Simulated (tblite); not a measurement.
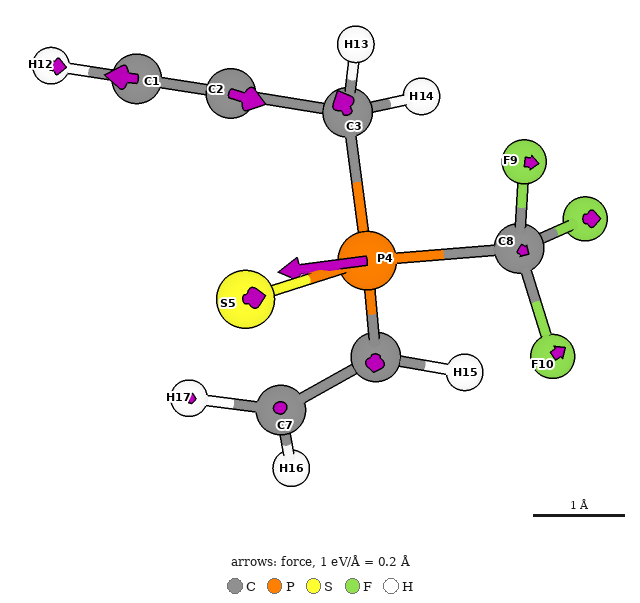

Starting geometry of C₆H₆F₃PS with the computed forces as purple arrows. A ball-and-stick model, seen at a tilt.

Computed with GFN2-xTB geometry optimisation, gas phase (tblite). 

Is this structure relaxed? If not, where do the atoms go?

Answer. It isn't relaxed: the largest force vector, on the P atom, is 5.07 eV/Å. The final displacements have little in common with the starting forces (cosine between the two patterns 0.12). The atom that moves furthest after the best rigid fit is an H atom (0.95 Å). By element the largest moves are H 0.95 Å, C 0.38 Å, P 0.25 Å, S 0.24 Å, F 0.17 Å. Among the contacts that change: C–P 1.769 → 1.911 Å, P–S 1.991 → 1.924 Å, C–P 1.812 → 1.856 Å, C–C 1.486 → 1.445 Å. Among the angles between lasting bonds that change: C–C–P 115.3° → 106.9°, P–C–F 106.5° → 112.4°, P–C–C 124.7° → 119.3°. Among other motions, groups turn about C–P by about 40°. After 99 geometry steps the energy has fallen by 59.4 kJ/mol. The run took 0.95 s on 1 thread of Arm Neoverse V1, with other jobs on the host.
